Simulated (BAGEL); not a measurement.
# C2HFO2 (SMILES O=C1OC1F): HF/6-31G(d) (density fitting with qzvpp-jkfit, spherical functions)

Aim: the energy change on altering one bond length of C2HFO2 at HF/6-31G* (density fitting with qzvpp-jkfit, spherical functions), from 2 runs. 

Program for the calculation: BAGEL 1.2.2.

## 1. The molecule

The species is C2HFO2 (6 atoms), meant as a singlet with charge 0. SMILES: `O=C1OC1F`. The coordinates come from a PBE0-D4/def2-TZVP relaxation.

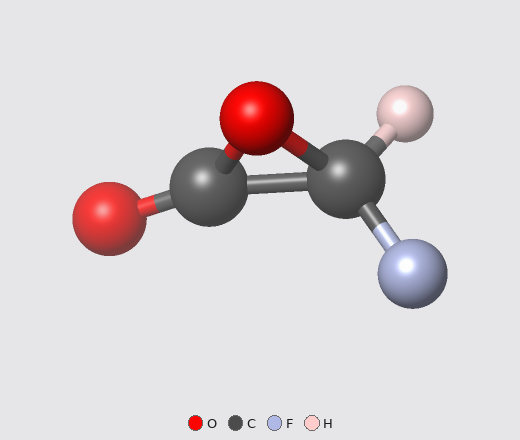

The structure, seen from a chosen angle (oxygen red, carbon dark grey, fluorine light blue, hydrogen pink).

## 2. The energy at HF/6-31G(d) (density fitting with qzvpp-jkfit, spherical functions)

Contents of job.json:

```json
{ "bagel": [

{
  "title": "molecule",
  "basis": "6-31gs.json",
  "df_basis": "qzvpp-jkfit",
  "angstrom": true,
  "geometry": [
    { "atom": "O", "xyz": [   -0.635200,   -1.919200,    0.071700 ] },
    { "atom": "C", "xyz": [   -0.117100,   -0.862400,    0.028300 ] },
    { "atom": "O", "xyz": [    1.094400,   -0.341000,   -0.198800 ] },
    { "atom": "C", "xyz": [   -0.014300,    0.576300,    0.067400 ] },
    { "atom": "F", "xyz": [   -0.384000,    1.307800,   -0.981200 ] },
    { "atom": "H", "xyz": [    0.098400,    1.174500,    0.966500 ] }
  ]
},
{
  "title": "hf"
},
{
  "title": "print",
  "file": "orbitals.molden",
  "orbitals": true
}

]}
```

The basis set 6-31G* is read from a file made from the Basis Set Exchange's data (not shown).

Command:

```bash
$ BAGEL_NUM_THREADS=1 BAGEL job.json > job.out
```

Log:

```text
* using 1 threads per process

  ===============================================================
  ===============================================================

  *** Geometry ***

  { "atom" : "O", "xyz" : [     -1.200354,     -3.626762,      0.135493 ] },
  { "atom" : "C", "xyz" : [     -0.221287,     -1.629700,      0.053479 ] },
  { "atom" : "O", "xyz" : [      2.068116,     -0.644397,     -0.375678 ] },
  { "atom" : "C", "xyz" : [     -0.027023,      1.089049,      0.127368 ] },
  { "atom" : "F", "xyz" : [     -0.725655,      2.471384,     -1.854199 ] },
  { "atom" : "H", "xyz" : [      0.185949,      2.219483,      1.826420 ] },

  Number of auxiliary basis functions:      399

  Since a DF basis is specified, we compute 2- and 3-index integrals:
    o Being stored without compression. Storage requirement is 0.017 GB

  Number of basis functions:       72
  Number of electrons      :       38

    * METHOD: MOLECULE                             0.12

  *** RHF ***

  === Nuclear Repulsion ===
   166.0514333335

      * DIIS with orbital gradients will be used.

  === RHF iteration (6-31gs.json) ===
      0       -325.12759450          0.02872556           0.03
      1       -325.26678803          0.02248990           0.03
      2       -325.40952652          0.00201087           0.03
      3       -325.41170382          0.00093880           0.03
      4       -325.41209671          0.00030027           0.03
      5       -325.41219588          0.00016667           0.03
      6       -325.41222226          0.00007471           0.03
      7       -325.41222880          0.00001887           0.03
      8       -325.41222902          0.00000633           0.03
      9       -325.41222905          0.00000261           0.03
     10       -325.41222905          0.00000141           0.03
     11       -325.41222905          0.00000052           0.03
     12       -325.41222905          0.00000030           0.03
     13       -325.41222905          0.00000014           0.03
     14       -325.41222905          0.00000006           0.03
     15       -325.41222905          0.00000003           0.03
     16       -325.41222905          0.00000001           0.03
     17       -325.41222905          0.00000001           0.03
    * SCF iteration converged.

    * Permanent dipole moment:
           (    0.049252,    -0.992728,    -0.621445) a.u.

    * METHOD: HF                                   0.59

    * METHOD: PRINT                                0.01

  ===============================================================
```

Run time: 0.89 s. Hardware: 1 thread of Arm Neoverse V2, shared host; peak memory 0.086 GiB.

## 3. The distorted shape at the same level

Contents of input.json:

```json
{ "bagel" : [

{
  "title" : "molecule",
  "basis" : "6-31gs.json",
  "df_basis" : "qzvpp-jkfit",
  "angstrom" : "true",
  "geometry" : [
    { "atom" : "O", "xyz" : [      -0.450342,      -2.284966,       0.596023 ] },
    { "atom" : "C", "xyz" : [       0.067758,      -1.228166,       0.552623 ] },
    { "atom" : "O", "xyz" : [       1.279258,      -0.706766,       0.325523 ] },
    { "atom" : "C", "xyz" : [       0.170558,       0.210534,       0.591723 ] },
    { "atom" : "F", "xyz" : [      -0.384000,       1.307800,      -0.981200 ] },
    { "atom" : "H", "xyz" : [       0.283258,       0.808734,       1.490823 ] }
  ]
},

{ "title" : "hf" },

{ "title" : "print", "file" : "orbitals.molden", "orbitals" : "true" }

]}
```

The basis set 6-31G* is read from a file made from the Basis Set Exchange's data (not shown).

Command:

```bash
$ BAGEL_NUM_THREADS=1 BAGEL input.json > input.out
```

Log:

```text
* using 1 threads per process

  ===============================================================
  ===============================================================

  *** Geometry ***

  { "atom" : "O", "xyz" : [     -0.851023,     -4.317960,      1.126320 ] },
  { "atom" : "C", "xyz" : [      0.128044,     -2.320897,      1.044306 ] },
  { "atom" : "O", "xyz" : [      2.417447,     -1.335594,      0.615149 ] },
  { "atom" : "C", "xyz" : [      0.322308,      0.397852,      1.118194 ] },
  { "atom" : "F", "xyz" : [     -0.725655,      2.471384,     -1.854199 ] },
  { "atom" : "H", "xyz" : [      0.535280,      1.528286,      2.817247 ] },

  Number of auxiliary basis functions:      399

  Since a DF basis is specified, we compute 2- and 3-index integrals:
    o Being stored without compression. Storage requirement is 0.017 GB

  Number of basis functions:       72
  Number of electrons      :       38

    * METHOD: MOLECULE                             0.12

  *** RHF ***

  === Nuclear Repulsion ===
   151.3546515297

      * DIIS with orbital gradients will be used.

  === RHF iteration (6-31gs.json) ===
      0       -324.83840439          0.03270849           0.03
      1       -324.86616454          0.03423346           0.03
      2       -325.26323993          0.00335870           0.03
      3       -325.26857369          0.00191973           0.03
      4       -325.27047263          0.00053949           0.03
      5       -325.27083001          0.00029220           0.03
      6       -325.27091888          0.00013944           0.03
      7       -325.27094429          0.00005738           0.03
      8       -325.27094661          0.00002237           0.03
      9       -325.27094701          0.00001018           0.03
     10       -325.27094709          0.00000592           0.03
     11       -325.27094713          0.00000297           0.03
     12       -325.27094714          0.00000187           0.03
     13       -325.27094714          0.00000088           0.03
     14       -325.27094714          0.00000056           0.03
     15       -325.27094715          0.00000031           0.03
     16       -325.27094715          0.00000015           0.03
     17       -325.27094715          0.00000008           0.03
     18       -325.27094715          0.00000005           0.03
     19       -325.27094715          0.00000003           0.03
     20       -325.27094715          0.00000001           0.03
     21       -325.27094715          0.00000001           0.03
    * SCF iteration converged.

    * Permanent dipole moment:
           (   -0.340592,    -0.163585,    -1.426388) a.u.

    * METHOD: HF                                   0.71

    * METHOD: PRINT                                0.01

  ===============================================================
```

Run time: 1 s. Hardware: 1 thread of Arm Neoverse V2, shared host; peak memory 0.086 GiB.

## 4. What came out

At HF/6-31G* (density fitting with qzvpp-jkfit, spherical functions):

```
                                                         quantity          value
                                        first shape: total energy  -325.41223 Eh
                                       first shape: dipole moment         2.98 D
                                         first shape: HOMO energy      -12.47 eV
                                         first shape: LUMO energy        3.92 eV
                                       first shape: HOMO–LUMO gap       16.39 eV
                                    distorted shape: total energy  -325.27095 Eh
                                   distorted shape: dipole moment         3.75 D
                                     distorted shape: HOMO energy      -13.48 eV
                                     distorted shape: LUMO energy        0.27 eV
                                   distorted shape: HOMO–LUMO gap       13.74 eV
energy change with the C4–F5 bond stretched from 1.331 to 1.996 Å       3.844 eV
```

With the C4–F5 bond stretched from 1.331 to 1.996 Å the energy rises by 3.84 eV (89 kcal/mol). The first shape isn't relaxed at this level, so the change isn't measured from a minimum.
